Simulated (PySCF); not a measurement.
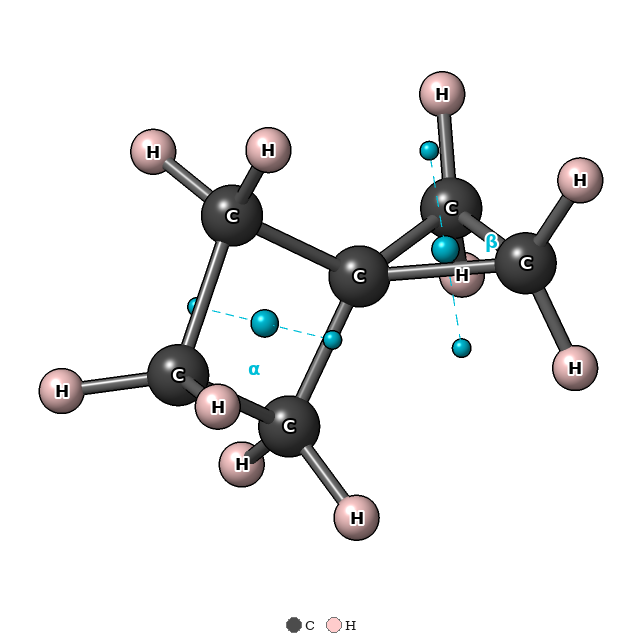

The small points mark where nucleus-independent chemical shifts (NICS) were computed: at the centre of each lettered ring and 1 Å above and below it. Geometry: a frame of a GFN2-xTB molecular-dynamics simulation, not a minimum. Properties computed with GIAO PBE0/pcSseg-1 NMR shielding, non-relativistic, gas phase (PySCF 2.14.0).

Give NICS(0), NICS(1) and the out-of-plane component NICS(1)zz for each ring (means of the two sides).

```json
{"ring": "α", "members": "C4", "NICS(0)": "0.9", "NICS(1)": "0.5", "NICS(1)zz": "4.0"}
{"ring": "β", "members": "C3", "NICS(0)": "−44.3", "NICS(1)": "−8.6", "NICS(1)zz": "−20.9"}
```

Values in ppm.

Time and hardware: the PBE0/pcSseg-1 NMR shielding run behind this (16 atoms in its input) needed 26 s (wall time) on one thread of Arm Neoverse N1, with a peak memory of 0.72 GiB. The host was shared, so the time is rough.
